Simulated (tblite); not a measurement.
Geometry relaxation of AlH3O3 (part 1 of 2)

- system: AlH3O3, SMILES [OH][Al]([OH])[OH]
- method: GFN2-xTB geometry optimisation, gas phase (tblite 0.8.0)

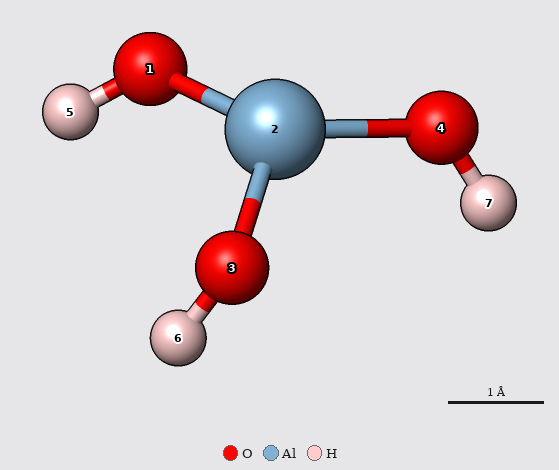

*The structure as given in the input (ball-and-stick view, seen at a tilt; atoms are numbered from 1 in the order of the input). Sticks mark near contacts.*

Input file
```
{"job": {"kind": "relax", "xc": "GFN2-xTB", "basis": "xTB"}, "charge": 0, "multiplicity": 1}
O     -1.244280     1.627178    -2.025562
Al    -0.945067    -0.031181    -1.225400
O     -1.783832    -1.505581    -2.001488
O      0.812956    -0.295833    -0.592567
H     -1.693278     1.747358    -2.875290
H     -1.924731    -1.635146    -2.952342
H      1.441207    -0.908548    -0.988519
```

The first line tells a small driver script what to run in tblite; the rest is the geometry in Å.

Run on 1 CPU thread, shared host.

Launched with:
```bash
OMP_NUM_THREADS=1 python <driver script> task.json out
```

Log
```
step      E/eV     max force
  0    -405.58254    3.369
  1    -405.98798    2.873
  2    -406.85532    1.207
  3    -406.98757    0.893
  4    -407.00848    0.381
  5    -407.01739    0.336
  6    -407.06459    0.471
  7    -407.08204    0.560
  8    -407.11579    0.607
  9    -407.15404    0.693
 10    -407.20580    0.895
 11    -407.26014    0.591
 12    -407.23744    1.868
 13    -407.28421    0.485
 14    -407.28976    0.176
 15    -407.29198    0.217
 16    -407.29363    0.205
 17    -407.29714    0.124
 18    -407.29934    0.091
 19    -407.30046    0.119
 20    -407.30116    0.117
 21    -407.30259    0.178
 22    -407.30463    0.163
 23    -407.30837    0.154
 24    -407.31028    0.087
 25    -407.31100    0.175
 26    -407.31132    0.047
 27    -407.31149    0.043
 28    -407.31195    0.091
 29    -407.31221    0.097
 30    -407.31314    0.103
 31    -407.31414    0.110
 32    -407.31619    0.287
 33    -407.31868    0.474
 34    -407.32460    0.558
 35    -407.33733    0.430
 36    -407.29859    2.195
 37    -407.32718    1.506
 38    -407.35771    0.332
 39    -407.36574    0.322
 40    -407.36896    0.146
 41    -407.37270    0.141
 42    -407.37525    0.250
 43    -407.37792    0.149
 44    -407.38316    0.202
 45    -407.39648    0.217
 46    -407.40104    0.266
 47    -407.40080    0.558
 48    -407.40460    0.217
 49    -407.40604    0.138
 50    -407.40860    0.181
 51    -407.41126    0.284
 52    -407.41323    0.245
 53    -407.41618    0.104
 54    -407.41749    0.094
 55    -407.41849    0.072
 56    -407.41900    0.068
 57    -407.41929    0.090
 58    -407.41945    0.045
 59    -407.41959    0.068
 60    -407.41968    0.045
 61    -407.41974    0.030
 62    -407.41983    0.034
 63    -407.41994    0.030
 64    -407.41998    0.023
 65    -407.42000    0.014
 66    -407.42001    0.009
 67    -407.42003    0.014
 68    -407.42005    0.016
 69    -407.42007    0.011
 70    -407.42007    0.004
```

Trajectory as extended XYZ (Å, eV, eV/Å), 36 frames, from step=0 to step=70
```
7
Properties=species:S:1:pos:R:3:forces:R:3 step=0 energy=-405.58254
O    -1.2443    1.6272   -2.0256   -0.0360  -2.1600   0.8400
Al   -0.9451   -0.0312   -1.2254    1.8480  -0.2900  -2.8020
O    -1.7838   -1.5056   -2.0015    0.9320   1.8180   0.6000
O     0.8130   -0.2958   -0.5926   -2.5330   0.2560  -0.6990
H    -1.6933    1.7474   -2.8753    0.2760  -0.1720   0.8290
H    -1.9247   -1.6351   -2.9523    0.0620   0.2660   0.9880
H     1.4412   -0.9085   -0.9885   -0.5490   0.2810   0.2430
7
Properties=species:S:1:pos:R:3:forces:R:3 step=2 energy=-406.85532
O    -1.2477    1.4985   -1.9836   -0.0910  -0.5210  -0.1940
Al   -0.8368   -0.0486   -1.3904    0.5120  -0.1710  -1.0790
O    -1.7259   -1.3971   -1.9716    0.4020   0.4560  -0.2490
O     0.6776   -0.2963   -0.6474   -0.2570  -0.3150  -0.5350
H    -1.6736    1.7355   -2.8174    0.2440  -0.1370   0.8180
H    -1.9212   -1.6183   -2.8879   -0.0450   0.1380   0.7680
H     1.3904   -0.8754   -0.9628   -0.7660   0.5500   0.4710
7
Properties=species:S:1:pos:R:3:forces:R:3 step=4 energy=-407.00848
O    -1.2510    1.4545   -1.9769    0.1650   0.1560   0.1280
Al   -0.7938   -0.0577   -1.4694    0.1570  -0.0420  -0.3270
O    -1.7009   -1.3604   -1.9707    0.1230  -0.1890   0.0720
O     0.6384   -0.3038   -0.6718   -0.1100   0.1940   0.0930
H    -1.6633    1.7305   -2.7800   -0.1880   0.1930  -0.0160
H    -1.9242   -1.6117   -2.8505   -0.3120  -0.1830  -0.1210
H     1.3578   -0.8531   -0.9419    0.1640  -0.1310   0.1720
7
Properties=species:S:1:pos:R:3:forces:R:3 step=6 energy=-407.06459
O    -1.2299    1.4875   -1.9710    0.0440  -0.2210  -0.2860
Al   -0.7641   -0.0649   -1.5426    0.1080   0.0790   0.1470
O    -1.6810   -1.4003   -1.9783    0.2180   0.0620  -0.4130
O     0.6410   -0.2844   -0.6604    0.0090  -0.1080  -0.3870
H    -1.6892    1.7613   -2.7608    0.0190   0.0920   0.3270
H    -1.9797   -1.6406   -2.8496   -0.1750  -0.0750   0.3020
H     1.3660   -0.8604   -0.8983   -0.2230   0.1700   0.3090
7
Properties=species:S:1:pos:R:3:forces:R:3 step=8 energy=-407.11579
O    -1.2033    1.4921   -1.9752    0.0560  -0.2220  -0.3770
Al   -0.7166   -0.0707   -1.6333   -0.2780   0.0270   0.4640
O    -1.6367   -1.4235   -2.0063    0.2300   0.1380  -0.5450
O     0.6277   -0.2675   -0.6765    0.1780  -0.0700  -0.3400
H    -1.7154    1.8012   -2.7155    0.0000   0.1270   0.2300
H    -2.0517   -1.6763   -2.8251   -0.1070  -0.0640   0.3070
H     1.3590   -0.8571   -0.8293   -0.0780   0.0630   0.2610
7
Properties=species:S:1:pos:R:3:forces:R:3 step=10 energy=-407.20580
O    -1.1517    1.4777   -2.0144   -0.2400   0.2670  -0.5300
Al   -0.6704   -0.0773   -1.7275   -0.5990  -0.1990   0.2920
O    -1.5437   -1.4478   -2.1014   -0.3300  -0.1610  -0.8170
O     0.6197   -0.2405   -0.7321    0.7620  -0.2170   0.0210
H    -1.7613    1.8816   -2.6278    0.1900  -0.0210   0.2860
H    -2.1783   -1.7426   -2.7624    0.4260   0.1840   0.5860
H     1.3487   -0.8528   -0.6956   -0.2080   0.1490   0.1610
7
Properties=species:S:1:pos:R:3:forces:R:3 step=12 energy=-407.23744
O    -1.1083    1.4703   -2.0928   -0.5950   0.3720  -0.3410
Al   -0.6852   -0.0912   -1.7432   -0.0200  -0.0370  -0.0170
O    -1.4595   -1.4707   -2.2468   -1.5700  -0.6470  -0.7800
O     0.6574   -0.2193   -0.7963    0.6940  -0.4760   0.1690
H    -1.8006    1.9660   -2.5394    0.5310  -0.3260   0.3320
H    -2.2839   -1.8040   -2.6824    1.5640   0.6360   0.7850
H     1.3432   -0.8529   -0.5602   -0.6050   0.4780  -0.1480
7
Properties=species:S:1:pos:R:3:forces:R:3 step=14 energy=-407.28976
O    -1.1263    1.4694   -2.0748   -0.1430   0.0610  -0.0840
Al   -0.6974   -0.0883   -1.7135   -0.0040  -0.0930  -0.0320
O    -1.4950   -1.4600   -2.2096    0.0460   0.0420   0.0210
O     0.6558   -0.2281   -0.7791    0.1010   0.0070  -0.0600
H    -1.7848    1.9381   -2.5717    0.0880  -0.0030   0.0860
H    -2.2346   -1.7784   -2.7046   -0.0130  -0.0100   0.0010
H     1.3453   -0.8544   -0.6079   -0.0750  -0.0050   0.0660
7
Properties=species:S:1:pos:R:3:forces:R:3 step=16 energy=-407.29363
O    -1.1231    1.4648   -2.0882   -0.1300   0.0310  -0.0310
Al   -0.6967   -0.0929   -1.7215    0.0640   0.0070  -0.0610
O    -1.4818   -1.4618   -2.2340   -0.1740  -0.0970  -0.0520
O     0.6629   -0.2239   -0.7940    0.1300  -0.0490  -0.0280
H    -1.7891    1.9537   -2.5536    0.0840  -0.0100   0.0650
H    -2.2491   -1.7875   -2.6884    0.1650   0.0650   0.0820
H     1.3398   -0.8541   -0.5816   -0.1400   0.0540   0.0250
7
Properties=species:S:1:pos:R:3:forces:R:3 step=18 energy=-407.29934
O    -1.1275    1.4529   -2.1031   -0.0420   0.0060   0.0220
Al   -0.6842   -0.1001   -1.7494    0.0360   0.0230  -0.0150
O    -1.4698   -1.4669   -2.2643   -0.0140  -0.0590   0.0670
O     0.6768   -0.2173   -0.8208    0.0400   0.0050  -0.0550
H    -1.7911    1.9794   -2.5232    0.0190   0.0300   0.0010
H    -2.2615   -1.7975   -2.6614    0.0250   0.0040  -0.0340
H     1.3203   -0.8522   -0.5389   -0.0640  -0.0080   0.0140
7
Properties=species:S:1:pos:R:3:forces:R:3 step=20 energy=-407.30116
O    -1.1337    1.4468   -2.1069   -0.0020  -0.0050   0.0160
Al   -0.6735   -0.1032   -1.7692   -0.0420  -0.0030   0.0350
O    -1.4653   -1.4730   -2.2716    0.0690  -0.0160   0.0940
O     0.6861   -0.2129   -0.8374    0.0110   0.0340  -0.0770
H    -1.7905    1.9943   -2.5082    0.0000   0.0430  -0.0180
H    -2.2652   -1.8016   -2.6510   -0.0160  -0.0100  -0.0640
H     1.3051   -0.8522   -0.5169   -0.0200  -0.0430   0.0150
7
Properties=species:S:1:pos:R:3:forces:R:3 step=22 energy=-407.30463
O    -1.1526    1.4354   -2.1084   -0.0230   0.0300  -0.0430
Al   -0.6620   -0.1066   -1.7926   -0.1370  -0.0470   0.0750
O    -1.4568   -1.4903   -2.2625    0.0980   0.0270   0.0770
O     0.7115   -0.2017   -0.8796    0.1160  -0.0870   0.0230
H    -1.7848    2.0254   -2.4894    0.0370   0.0080   0.0010
H    -2.2613   -1.8045   -2.6462    0.0020   0.0020  -0.0530
H     1.2691   -0.8594   -0.4825   -0.0930   0.0670  -0.0810
7
Properties=species:S:1:pos:R:3:forces:R:3 step=24 energy=-407.31028
O    -1.1771    1.4288   -2.0981    0.0010  -0.0150  -0.0430
Al   -0.6694   -0.1051   -1.7810   -0.0510  -0.0360   0.0610
O    -1.4569   -1.5051   -2.2164    0.0180   0.0120  -0.0060
O     0.7369   -0.1943   -0.9137   -0.0320   0.0200  -0.0020
H    -1.7721    2.0420   -2.4983   -0.0030   0.0500  -0.0040
H    -2.2361   -1.7951   -2.6696    0.0410   0.0080   0.0160
H     1.2377   -0.8728   -0.4841    0.0260  -0.0390  -0.0210
7
Properties=species:S:1:pos:R:3:forces:R:3 step=26 energy=-407.31132
O    -1.1777    1.4294   -2.0985   -0.0150  -0.0170  -0.0230
Al   -0.6789   -0.1043   -1.7644    0.0070   0.0070  -0.0180
O    -1.4585   -1.5038   -2.2096    0.0330   0.0000   0.0280
O     0.7362   -0.1943   -0.9122   -0.0300   0.0110   0.0340
H    -1.7708    2.0399   -2.5063    0.0010   0.0430   0.0060
H    -2.2291   -1.7918   -2.6761   -0.0150  -0.0150  -0.0060
H     1.2417   -0.8768   -0.4941    0.0180  -0.0280  -0.0210
7
Properties=species:S:1:pos:R:3:forces:R:3 step=28 energy=-407.31195
O    -1.1748    1.4318   -2.1005   -0.0350   0.0030  -0.0360
Al   -0.6800   -0.1028   -1.7633   -0.0030  -0.0080  -0.0020
O    -1.4590   -1.5029   -2.2089   -0.0230  -0.0150  -0.0120
O     0.7268   -0.1949   -0.8984    0.0430  -0.0550   0.0600
H    -1.7722    2.0383   -2.5096    0.0220   0.0220   0.0180
H    -2.2300   -1.7922   -2.6769    0.0440   0.0080   0.0280
H     1.2521   -0.8790   -0.5036   -0.0490   0.0450  -0.0550
7
Properties=species:S:1:pos:R:3:forces:R:3 step=30 energy=-407.31314
O    -1.1851    1.4283   -2.1051   -0.0550   0.0210  -0.0600
Al   -0.6827   -0.1010   -1.7595    0.0190   0.0060   0.0390
O    -1.4591   -1.5072   -2.1903   -0.0280  -0.0250  -0.0470
O     0.7215   -0.1933   -0.8874    0.0430  -0.0570   0.0350
H    -1.7674    2.0501   -2.5148    0.0520  -0.0080   0.0430
H    -2.2174   -1.7896   -2.6829    0.0360   0.0010   0.0390
H     1.2532   -0.8890   -0.5212   -0.0660   0.0620  -0.0500
7
Properties=species:S:1:pos:R:3:forces:R:3 step=32 energy=-407.31619
O    -1.2245    1.4063   -2.1331   -0.1550   0.1310  -0.1370
Al   -0.6845   -0.0992   -1.7558    0.0220   0.0560   0.0680
O    -1.4483   -1.5218   -2.1564    0.0630  -0.0070  -0.0240
O     0.7218   -0.1874   -0.8794   -0.0030  -0.0100  -0.0120
H    -1.7491    2.1028   -2.5072    0.1860  -0.1710   0.1360
H    -2.1864   -1.7890   -2.6829   -0.0740  -0.0410  -0.0110
H     1.2340   -0.9134   -0.5465   -0.0400   0.0420  -0.0190
7
Properties=species:S:1:pos:R:3:forces:R:3 step=34 energy=-407.32460
O    -1.2886    1.3700   -2.1952   -0.2190   0.1880  -0.1310
Al   -0.6836   -0.0937   -1.7497   -0.1000   0.1770  -0.0550
O    -1.4214   -1.5361   -2.1361    0.2790   0.0850   0.1390
O     0.7220   -0.1812   -0.8700   -0.0450   0.1280  -0.0410
H    -1.7131    2.1772   -2.4734    0.3220  -0.4070   0.2040
H    -2.1540   -1.7972   -2.6643   -0.2890  -0.1070  -0.1650
H     1.2017   -0.9407   -0.5724    0.0520  -0.0630   0.0480
```

Timing: the GFN2-xTB geometry optimisation behind this (7 atoms in its input) took 0.7 s of wall time on one thread of Arm Neoverse N1. The machine was shared with other jobs.
